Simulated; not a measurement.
# Geometry relaxation, with input and output: TiO$_{2}$ (part 1 of 2)

- system: TiO$_{2}$ (P4₂/mnm, 6 atoms in the cell)
- method: DFT PBEsol, scalar-relativistic, plane waves, PAW, no spin polarisation

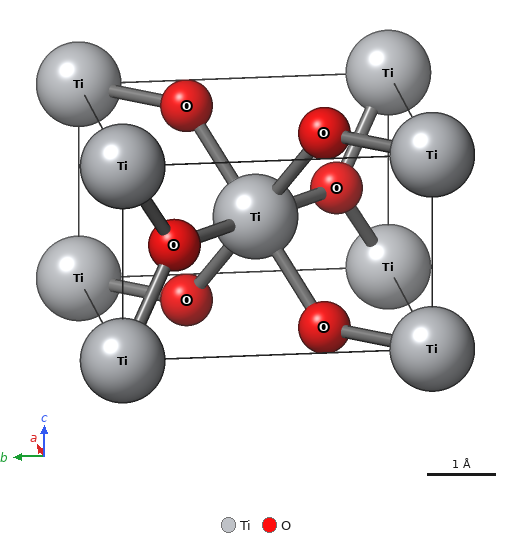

Fig. 1: The structure as given in the input (ball-and-stick view of the cell of the calculation, seen at an oblique angle).

Input:
```yaml
crystal:
  lattice:
    - [4.6309027934, 0.0, 0.0]
    - [0.0, 4.6309027934, 0.0]
    - [0.0, 0.0, 2.9823247945]
  atoms:
    - { symbol: Ti, position: [0.0, 0.0, 0.0] }
    - { symbol: Ti, position: [0.5, 0.5, 0.5] }
    - { symbol: O, position: [0.30496, 0.30496, 0.0] }
    - { symbol: O, position: [0.80496, 0.19504, 0.5] }
    - { symbol: O, position: [0.19504, 0.80496, 0.5] }
    - { symbol: O, position: [0.69504, 0.69504, 0.0] }
basis:
  ecutwfc: 420
  ecutrho_ratio: 4
kpoints:
  mp_grid: { grid: [6, 6, 10] }
hamiltonian:
  xc: pbesol
scf:
  occupations: { method: gaussian, width: 0.05 }
output:
  forces: true
  stress: true
  eigenvalues: true
relax:
  f_tol: 0.01
  max_steps: 60
  cell: { stress_tol: 0.04 }
```

Hardware: 4 threads of Intel Xeon @ 2.50GHz (Skylake/Cascade Lake), 189 GiB of memory available, shared host.

Launch command:
```bash
dft run input.yaml --threads 4 --pin off --max-ram 7168MiB --backend cpu --events-out ev --progress --plain --runs-dir out
```

What the program printed:
```
Engine: dft, x86_64-unknown-linux-gnu
Pseudopotentials: kind: paw
Pseudopotential: Ti, paw, valence charge 12, recommended cutoff 420 eV (normal), Ti.paw
Pseudopotential: O, paw, valence charge 6, recommended cutoff 420 eV (normal), O.paw
Functional definition: PBEsol
  exchange = pbesol_x
  correlation = pbesol_c
Crystal: 6 atoms, lattice volume = 63.957 Å³
Basis set: ecut = 420 eV, 1241 PW (Γ), exchange–correlation on 64×64×40 points (8 copies of the dense FFT grid, shifted against one another)
Bands: 30, of which v1, the nominal top of the filled ones, is band 24 counted from 1 (23 counted from 0)
Symmetry: 16 space group operations
Space group: P42/mnm (ITA 136), of the structure as read, at distance tolerance 4.0e-5 Å
k-points: 60 of 360
Non-local potential: Ti, projectors of the file, l = 0: 3, l = 1: 2, l = 2: 3, l = 3: 1
Non-local potential: O, projectors of the file, l = 0: 2, l = 1: 2, l = 2: 1
PAW form: soft (Blöchl's): semilocal exchange-correlation on the pseudo side does not see the compensation charge
PAW frozen core: Ti, regenerated for the run's functional, and the local potential with it (the file was generated under x = pbe(κ = 0.804, μ = 0.2195149727645171), c = pbe(β = 0.06672455060314922))
PAW frozen core: O, regenerated for the run's functional, and the local potential with it (the file was generated under x = pbe(κ = 0.804, μ = 0.2195149727645171), c = pbe(β = 0.06672455060314922))
PAW one-centre angular grid: Ti, 590 points (default); XC on 64 Gauss nodes
PAW one-centre angular grid: O, 110 points (default); XC on 64 Gauss nodes
Initial density: superposition of atomic densities (neutral atoms: chi_scale 0, normalization atom), corrected by the library's trained network
Initial wavefunctions: pseudopotential atomic-orbital guess
Functional: x = pbesol(κ = 0.804, μ = 0.12345679012345678), c = pbesol(β = 0.046)
SCF iter   1: F=—  HF=-7199.600824 eV  |F-HF|=—  |Δ(HF+E_count)|=         —  Δρ=1.94e-2  dr2=2.06e-1  ethr=1.77e-3  ⟨swp⟩=4.9  Hψ=7192  notcnv=0
preconditioner: auto → Resta (q_TF=auto, 2.601 Å⁻¹)  ε∞=9.2  [insulator: Δε(μ)=1.616 eV  Ē_g=9.156 eV  σ=0.050 eV  W_gap=1.00  n_scr=18 (ndim 8)  ℏωp=26.3 eV  f_vac=0.020  D(μ)=0.00/eV (n_scr^D=0)  ε∞_Penn≈9.2]
SCF iter   2: F=—  HF=-7199.567681 eV  |F-HF|=—  |Δ(HF+E_count)|=   3.31e-2  Δρ=9.57e-3  dr2=5.41e-2  ethr=4.30e-4  ⟨swp⟩=2.0  Hψ=3217  notcnv=0  defer=92
SCF iter   3: F=—  HF=-7199.558359 eV  |F-HF|=—  |Δ(HF+E_count)|=   9.32e-3  Δρ=2.64e-3  dr2=3.66e-3  ethr=1.13e-4  ⟨swp⟩=2.0  Hψ=2687  notcnv=0  defer=92
SCF iter   4: F=—  HF=-7199.557680 eV  |F-HF|=—  |Δ(HF+E_count)|=   6.80e-4  Δρ=6.62e-4  dr2=2.05e-4  ethr=7.62e-6  ⟨swp⟩=2.0  Hψ=3274  notcnv=0  defer=92
SCF iter   5: F=—  HF=-7199.557730 eV  |F-HF|=—  |Δ(HF+E_count)|=   5.03e-5  Δρ=1.19e-4  dr2=1.06e-5  ethr=4.27e-7  ⟨swp⟩=2.8  Hψ=2759  notcnv=0  defer=92
SCF iter   6: F=—  HF=-7199.557626 eV  |F-HF|=—  |Δ(HF+E_count)|=   1.04e-4  Δρ=4.48e-5  dr2=1.09e-6  ethr=2.20e-8  ⟨swp⟩=2.5  Hψ=3227  notcnv=0  defer=92
SCF iter   7: F=-7199.557626 eV  HF=-7199.557626 eV  |F-HF|=1.74e-8  |Δ(HF+E_count)|=   2.78e-7  Δρ=6.88e-6  dr2=4.09e-8  ethr=2.08e-10  ⟨swp⟩=6.5  Hψ=7814  notcnv=0
SCF 1 converged in 7 iterations: F = -7199.557626 eV  dr2 = 4.09e-8
  greatest PAW one-centre occupation: 0.999 electrons in one spin orbital (limit 2), on the Ti atom at site 1 (counted from 0), in its partial waves of l = 0
relax step   1: F+E_penalty+E_count = -7199.55762582 eV  Δ(F+E_penalty+E_count) = +0.000e0 eV  max|allowed force component| = 6.303e-2 eV/Å  Δτ_max = 0.0000 Å  P = -7.386 GPa  Ω = 63.957 Å³  (7 SCF iters, dr2 threshold 1.00e-7 eV, accepted)
Crystal: 6 atoms, lattice volume = 62.496 Å³
Basis set: ecut = 420 eV, 1217 PW (Γ), exchange–correlation on 64×64×40 points (8 copies of the dense FFT grid, shifted against one another)
Initial density: handed on by an earlier stage of this run
Initial wavefunctions: those handed on with the density
iter 1 solved again at ethr=1.51e-5 eV; its pass at ethr=3.10e-3 eV (dr2=7.25e-3 eV) is discarded
SCF iter   1: F=—  HF=-7199.611848 eV  |F-HF|=—  |Δ(HF+E_count)|=         —  Δρ=3.95e-3  dr2=7.96e-3  ethr=1.51e-5  ⟨swp⟩=1.1  Hψ=9747  notcnv=0
preconditioner: auto → Resta (q_TF=auto, 2.611 Å⁻¹)  ε∞=8.9  [insulator: Δε(μ)=1.855 eV  Ē_g=9.440 eV  σ=0.050 eV  W_gap=1.00  n_scr=18 (ndim 8)  ℏωp=26.6 eV  f_vac=0.011  D(μ)=0.00/eV (n_scr^D=0)  ε∞_Penn≈8.9]
SCF iter   2: F=—  HF=-7199.610312 eV  |F-HF|=—  |Δ(HF+E_count)|=   1.54e-3  Δρ=1.86e-3  dr2=2.60e-3  ethr=1.51e-5  ⟨swp⟩=2.0  Hψ=2760  notcnv=0
SCF iter   3: F=—  HF=-7199.609955 eV  |F-HF|=—  |Δ(HF+E_count)|=   3.57e-4  Δρ=8.49e-4  dr2=5.74e-4  ethr=5.42e-6  ⟨swp⟩=2.1  Hψ=2225  notcnv=0
SCF iter   4: F=—  HF=-7199.609754 eV  |F-HF|=—  |Δ(HF+E_count)|=   2.01e-4  Δρ=3.66e-4  dr2=1.36e-4  ethr=1.20e-6  ⟨swp⟩=2.0  Hψ=2762  notcnv=0
SCF iter   5: F=—  HF=-7199.609747 eV  |F-HF|=—  |Δ(HF+E_count)|=   7.37e-6  Δρ=8.62e-5  dr2=7.40e-6  ethr=2.83e-7  ⟨swp⟩=2.1  Hψ=2554  notcnv=0
SCF iter   6: F=-7199.609750 eV  HF=-7199.609750 eV  |F-HF|=1.42e-7  |Δ(HF+E_count)|=   3.03e-6  Δρ=1.49e-5  dr2=1.93e-7  ethr=1.25e-9  ⟨swp⟩=3.2  Hψ=6898  notcnv=0
SCF 2 converged in 6 iterations: F = -7199.609750 eV  dr2 = 1.93e-7
relax step   2: F+E_penalty+E_count = -7199.60974979 eV  Δ(F+E_penalty+E_count) = -5.212e-2 eV  max|allowed force component| = 5.319e-2 eV/Å  Δτ_max = 0.0050 Å  P = -1.957 GPa  Ω = 62.496 Å³  energy of the carried Pulay correction = +7.171e-3 eV  (6 SCF iters, dr2 threshold 6.00e-7 eV, accepted)
Crystal: 6 atoms, lattice volume = 61.969 Å³
Basis set: ecut = 420 eV, 1185 PW (Γ), exchange–correlation on 64×64×40 points (8 copies of the dense FFT grid, shifted against one another)
iter 1 solved again at ethr=3.48e-6 eV; its pass at ethr=3.10e-3 eV (dr2=1.67e-3 eV) is discarded
SCF iter   1: F=—  HF=-7199.616023 eV  |F-HF|=—  |Δ(HF+E_count)|=         —  Δρ=1.69e-3  dr2=1.49e-3  ethr=3.48e-6  ⟨swp⟩=2.4  Hψ=9673  notcnv=0
preconditioner: auto → Resta (q_TF=auto, 2.615 Å⁻¹)  ε∞=8.9  [insulator: Δε(μ)=1.879 eV  Ē_g=9.489 eV  σ=0.050 eV  W_gap=1.00  n_scr=18 (ndim 8)  ℏωp=26.7 eV  f_vac=0.011  D(μ)=0.00/eV (n_scr^D=0)  ε∞_Penn≈8.9]
SCF iter   2: F=—  HF=-7199.615755 eV  |F-HF|=—  |Δ(HF+E_count)|=   2.68e-4  Δρ=8.08e-4  dr2=4.65e-4  ethr=3.09e-6  ⟨swp⟩=2.0  Hψ=2760  notcnv=0
SCF iter   3: F=—  HF=-7199.615543 eV  |F-HF|=—  |Δ(HF+E_count)|=   2.12e-4  Δρ=3.41e-4  dr2=9.73e-5  ethr=9.68e-7  ⟨swp⟩=2.1  Hψ=2232  notcnv=0
SCF iter   4: F=—  HF=-7199.615528 eV  |F-HF|=—  |Δ(HF+E_count)|=   1.42e-5  Δρ=1.17e-4  dr2=1.49e-5  ethr=2.03e-7  ⟨swp⟩=2.5  Hψ=2720  notcnv=0
SCF iter   5: F=-7199.615529 eV  HF=-7199.615529 eV  |F-HF|=3.26e-7  |Δ(HF+E_count)|=   4.91e-7  Δρ=2.78e-5  dr2=5.76e-7  ethr=1.25e-9  ⟨swp⟩=3.4  Hψ=6986  notcnv=0
SCF 3 converged in 5 iterations: F = -7199.615529 eV  dr2 = 5.76e-7
relax step   3: F+E_penalty+E_count = -7199.61552924 eV  Δ(F+E_penalty+E_count) = -5.779e-3 eV  max|allowed force component| = 5.140e-3 eV/Å  Δτ_max = 0.0021 Å  P = +0.160 GPa  Ω = 61.969 Å³  energy of the carried Pulay correction = +9.803e-3 eV  (5 SCF iters, dr2 threshold 6.00e-7 eV, accepted)
Crystal: 6 atoms, lattice volume = 62.010 Å³
iter 1 solved again at ethr=3.28e-8 eV; its pass at ethr=3.10e-3 eV (dr2=1.57e-5 eV) is discarded
SCF iter   1: F=—  HF=-7199.615520 eV  |F-HF|=—  |Δ(HF+E_count)|=         —  Δρ=1.81e-4  dr2=1.58e-5  ethr=3.28e-8  ⟨swp⟩=2.2  Hψ=9535  notcnv=0
preconditioner: auto → Resta (q_TF=auto, 2.614 Å⁻¹)  ε∞=8.9  [insulator: Δε(μ)=1.865 eV  Ē_g=9.477 eV  σ=0.050 eV  W_gap=1.00  n_scr=18 (ndim 8)  ℏωp=26.7 eV  f_vac=0.013  D(μ)=0.00/eV (n_scr^D=0)  ε∞_Penn≈8.9]
SCF iter   2: F=—  HF=-7199.615375 eV  |F-HF|=—  |Δ(HF+E_count)|=   1.45e-4  Δρ=9.37e-5  dr2=4.19e-6  ethr=3.28e-8  ⟨swp⟩=2.0  Hψ=2760  notcnv=0
SCF iter   3: F=—  HF=-7199.615374 eV  |F-HF|=—  |Δ(HF+E_count)|=   5.34e-7  Δρ=4.10e-5  dr2=6.26e-7  ethr=8.73e-9  ⟨swp⟩=2.1  Hψ=2367  notcnv=0
SCF iter   4: F=-7199.615374 eV  HF=-7199.615374 eV  |F-HF|=1.06e-8  |Δ(HF+E_count)|=   3.80e-8  Δρ=9.65e-6  dr2=4.83e-8  ethr=2.96e-10  ⟨swp⟩=4.8  Hψ=6709  notcnv=0
SCF 4 converged in 4 iterations: F = -7199.615374 eV  dr2 = 4.83e-8
relax step   4: F+E_penalty+E_count = -7199.61537446 eV  Δ(F+E_penalty+E_count) = +1.548e-4 eV  max|allowed force component| = 3.331e-3 eV/Å  Δτ_max = 0.0005 Å  P = +0.007 GPa  Ω = 62.010 Å³  energy of the carried Pulay correction = +9.593e-3 eV  (4 SCF iters, dr2 threshold 1.42e-7 eV, accepted)
Initial wavefunctions: pseudopotential atomic-orbital guess (no wavefunctions were taken with the density)
iter 1 solved again at ethr=3.02e-8 eV; its pass at ethr=3.10e-3 eV (dr2=1.45e-5 eV) is discarded
SCF iter   1: F=—  HF=-7199.607425 eV  |F-HF|=—  |Δ(HF+E_count)|=         —  Δρ=2.70e-4  dr2=6.92e-6  ethr=3.02e-8  ⟨swp⟩=3.0  Hψ=11717  notcnv=0
preconditioner: auto → Resta (q_TF=auto, 2.614 Å⁻¹)  ε∞=8.9  [insulator: Δε(μ)=1.866 eV  Ē_g=9.478 eV  σ=0.050 eV  W_gap=1.00  n_scr=18 (ndim 8)  ℏωp=26.7 eV  f_vac=0.013  D(μ)=0.00/eV (n_scr^D=0)  ε∞_Penn≈8.9]
SCF iter   2: F=—  HF=-7199.607285 eV  |F-HF|=—  |Δ(HF+E_count)|=   1.40e-4  Δρ=1.35e-4  dr2=3.04e-6  ethr=1.44e-8  ⟨swp⟩=2.0  Hψ=2760  notcnv=0
SCF iter   3: F=—  HF=-7199.607288 eV  |F-HF|=—  |Δ(HF+E_count)|=   2.98e-6  Δρ=6.72e-5  dr2=5.19e-7  ethr=6.32e-9  ⟨swp⟩=2.0  Hψ=2274  notcnv=0
SCF iter   4: F=—  HF=-7199.607289 eV  |F-HF|=—  |Δ(HF+E_count)|=   5.12e-7  Δρ=7.99e-6  dr2=1.25e-8  ethr=1.08e-9  ⟨swp⟩=2.0  Hψ=2749  notcnv=0
SCF iter   5: F=—  HF=-7199.607289 eV  |F-HF|=—  |Δ(HF+E_count)|=   7.89e-9  Δρ=1.14e-6  dr2=1.15e-9  ethr=2.60e-11  ⟨swp⟩=2.1  Hψ=2625  notcnv=0
SCF iter   6: F=—  HF=-7199.607289 eV  |F-HF|=—  |Δ(HF+E_count)|=  1.88e-10  Δρ=3.34e-7  dr2=8.58e-11  ethr=2.39e-12  ⟨swp⟩=2.2  Hψ=2432  notcnv=0
SCF iter   7: F=-7199.607289 eV  HF=-7199.607289 eV  |F-HF|=9.09e-13  |Δ(HF+E_count)|=  4.46e-11  Δρ=5.88e-8  dr2=2.12e-12  ethr=1.00e-12  ⟨swp⟩=4.0  Hψ=5747  notcnv=0
SCF 5 converged in 7 iterations: F = -7199.607289 eV  dr2 = 2.12e-12
relax step   5: F+E_penalty+E_count = -7199.60728867 eV  Δ(F+E_penalty+E_count) = +8.086e-3 eV  max|allowed force component| = 3.404e-3 eV/Å  Δτ_max = 0.0000 Å  P = -0.232 GPa  Ω = 62.010 Å³  stress off target by 2.85e-1 GPa  SCF on the basis re-selected at this cell (its energy is not comparable with the rows above)  (7 SCF iters)
basis re-selected at this cell: Δ(F+E_penalty+E_count) = +8.086e-3 eV, ΔP = -0.239 GPa vs the last step (what re-selecting the basis moved, of the pressure what is left beyond the Pulay correction that the steps carried, after the strain that the cell walked since its last selection, with what the two solves' SCF thresholds leave and, on support functions, any second-order correction that the steps lacked; it is no measure of the basis error at this ecutwfc). This SCF's stress stands 2.85e-1 GPa from its target on what of the cell is left free (relax.cell.stress_tol is 4.00e-2 GPa) and its largest allowed force component is 3.40e-3 eV/Å (relax.f_tol is 1.00e-2 eV/Å): not within both, so this SCF does not close the relaxation
Crystal: 6 atoms, lattice volume = 61.954 Å³
iter 1 solved again at ethr=3.64e-8 eV; its pass at ethr=3.10e-3 eV (dr2=1.75e-5 eV) is discarded
SCF iter   1: F=—  HF=-7199.607762 eV  |F-HF|=—  |Δ(HF+E_count)|=         —  Δρ=1.69e-4  dr2=1.48e-5  ethr=3.64e-8  ⟨swp⟩=2.0  Hψ=9464  notcnv=0
preconditioner: auto → Resta (q_TF=auto, 2.615 Å⁻¹)  ε∞=8.9  [insulator: Δε(μ)=1.870 eV  Ē_g=9.485 eV  σ=0.050 eV  W_gap=1.00  n_scr=18 (ndim 8)  ℏωp=26.7 eV  f_vac=0.013  D(μ)=0.00/eV (n_scr^D=0)  ε∞_Penn≈8.9]
SCF iter   2: F=—  HF=-7199.607615 eV  |F-HF|=—  |Δ(HF+E_count)|=   1.47e-4  Δρ=7.89e-5  dr2=4.65e-6  ethr=3.09e-8  ⟨swp⟩=2.0  Hψ=2760  notcnv=0
SCF iter   3: F=—  HF=-7199.607614 eV  |F-HF|=—  |Δ(HF+E_count)|=   6.53e-7  Δρ=3.40e-5  dr2=9.88e-7  ethr=9.68e-9  ⟨swp⟩=2.1  Hψ=2240  notcnv=0
SCF iter   4: F=-7199.607614 eV  HF=-7199.607614 eV  |F-HF|=2.88e-8  |Δ(HF+E_count)|=   1.49e-7  Δρ=1.30e-5  dr2=1.84e-7  ethr=4.23e-10  ⟨swp⟩=2.0  Hψ=6264  notcnv=0
SCF 6 converged in 4 iterations: F = -7199.607614 eV  dr2 = 1.84e-7
  greatest PAW one-centre occupation: 0.999 electrons in one spin orbital (limit 2), on the Ti atom at site 0 (counted from 0), in its partial waves of l = 0
relax step   6: F+E_penalty+E_count = -7199.60761413 eV  Δ(F+E_penalty+E_count) = -3.255e-4 eV  max|allowed force component| = 5.044e-4 eV/Å  Δτ_max = 0.0000 Å  P = -0.003 GPa  Ω = 61.954 Å³  energy of the carried Pulay correction = +2.836e-4 eV  (4 SCF iters, dr2 threshold 2.03e-7 eV, accepted)
iter 1 solved again at ethr=1.27e-8 eV; its pass at ethr=3.10e-3 eV (dr2=6.11e-6 eV) is discarded
SCF iter   1: F=—  HF=-7199.607456 eV  |F-HF|=—  |Δ(HF+E_count)|=         —  Δρ=1.61e-5  dr2=1.90e-7  ethr=1.27e-8  ⟨swp⟩=3.1  Hψ=12012  notcnv=0
preconditioner: auto → Resta (q_TF=auto, 2.615 Å⁻¹)  ε∞=8.9  [insulator: Δε(μ)=1.869 eV  Ē_g=9.484 eV  σ=0.050 eV  W_gap=1.00  n_scr=18 (ndim 8)  ℏωp=26.7 eV  f_vac=0.013  D(μ)=0.00/eV (n_scr^D=0)  ε∞_Penn≈8.9]
SCF iter   2: F=—  HF=-7199.607310 eV  |F-HF|=—  |Δ(HF+E_count)|=   1.46e-4  Δρ=1.02e-5  dr2=9.16e-8  ethr=3.95e-10  ⟨swp⟩=2.7  Hψ=3216  notcnv=0
SCF iter   3: F=—  HF=-7199.607310 eV  |F-HF|=—  |Δ(HF+E_count)|=   9.85e-9  Δρ=2.54e-6  dr2=2.79e-9  ethr=1.91e-10  ⟨swp⟩=2.0  Hψ=2472  notcnv=0
SCF iter   4: F=—  HF=-7199.607310 eV  |F-HF|=—  |Δ(HF+E_count)|=   1.70e-9  Δρ=8.61e-7  dr2=3.59e-10  ethr=5.81e-12  ⟨swp⟩=2.1  Hψ=2560  notcnv=0
SCF iter   5: F=—  HF=-7199.607310 eV  |F-HF|=—  |Δ(HF+E_count)|=  3.31e-10  Δρ=9.71e-7  dr2=5.34e-10  ethr=1.00e-12  ⟨swp⟩=2.0  Hψ=2750  notcnv=0
SCF iter   6: F=-7199.607310 eV  HF=-7199.607310 eV  |F-HF|=1.82e-12  |Δ(HF+E_count)|=  8.55e-11  Δρ=1.88e-7  dr2=1.39e-11  ethr=1.00e-12  ⟨swp⟩=2.8  Hψ=6901  notcnv=0
SCF 7 converged in 6 iterations: F = -7199.607310 eV  dr2 = 1.39e-11
relax step   7: F+E_penalty+E_count = -7199.60731002 eV  Δ(F+E_penalty+E_count) = +3.041e-4 eV  max|allowed force component| = 3.895e-4 eV/Å  Δτ_max = 0.0000 Å  P = -0.007 GPa  Ω = 61.954 Å³  stress off target by 1.12e-2 GPa  SCF on the basis re-selected at this cell (its energy is not comparable with the rows above)  (6 SCF iters)
```

Cost: the PBEsol cell relaxation behind this (6 atoms in its input) took 65 s (wall time) on 4 threads of Intel Xeon at 2.5 GHz (Skylake/Cascade Lake). The machine was shared with other jobs. The program was a development build.
